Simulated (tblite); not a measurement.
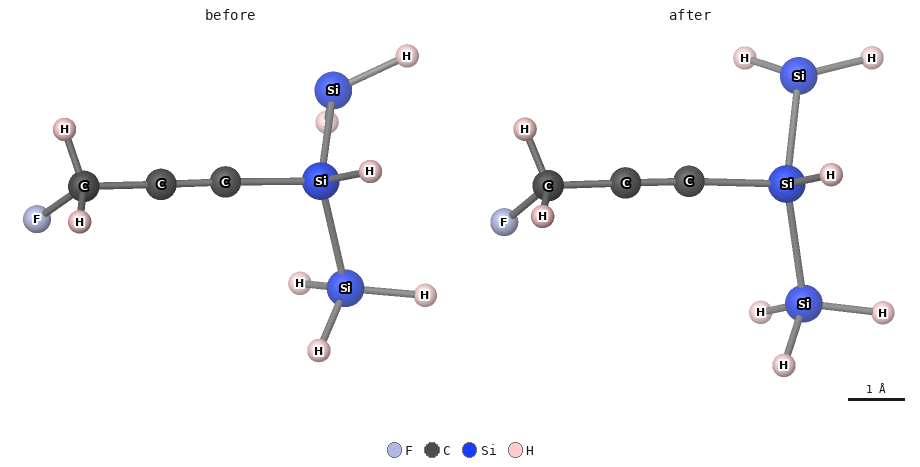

The structure of C$_{3}$H$_{8}$FSi$_{3}$ (multiplicity 2) before (left) and after (right) a relaxation, at one scale.

Style: ball-and-stick. Shown from a free direction.

These are results of GFN2-xTB geometry optimisation, gas phase (tblite 0.8.0), not measurements. 

Summarise the run.

The largest move after the best rigid fit is that of an H atom, 1.48 Å. By element the largest moves are H 1.48 Å, Si 0.36 Å, F 0.18 Å, C 0.16 Å. Some distances before and after: Si–Si 2.249 → 2.329 Å, Si–Si 2.230 → 2.287 Å, C–Si 1.821 → 1.859 Å, H–Si 1.489 → 1.466 Å. Among the angles between lasting bonds that change: Si–Si–Si 106.0° → 125.0°, Si–Si–H 109.8° → 120.0°, Si–Si–H 108.5° → 118.4°. Among other motions, groups turn about Si–Si by about 45°. After 108 geometry steps the energy has fallen by 0.348 eV. The run took 0.94 s on 1 thread of Arm Neoverse V1, on a shared host.
